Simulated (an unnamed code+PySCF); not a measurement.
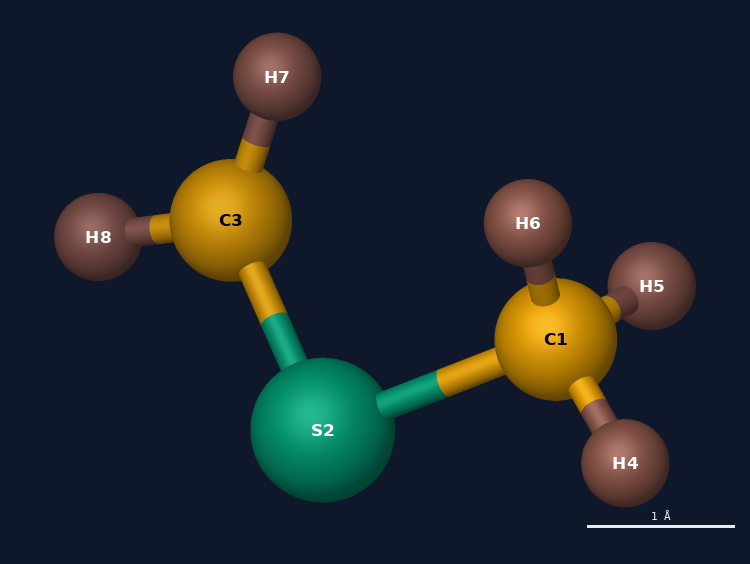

Simulated data, not a measurement (program: the unnamed code+PySCF).

Orthographic view with a scale bar. Charge 0, doublet. Geometry: a fixed input geometry, not necessarily a minimum.

Give an XYZ file in the frame of the picture: x to the right, y up, z towards the viewer, origin at the mean of the atomic positions.

```xyz
8
C2H5S
C    0.98  -0.37   0.61
S   -0.60  -0.99  -0.10
C   -1.23   0.44  -0.84
H    1.46  -1.22   1.11
H    1.64  -0.01  -0.19
H    0.79   0.42   1.33
H   -0.91   1.41  -0.50
H   -2.13   0.32  -1.42
```
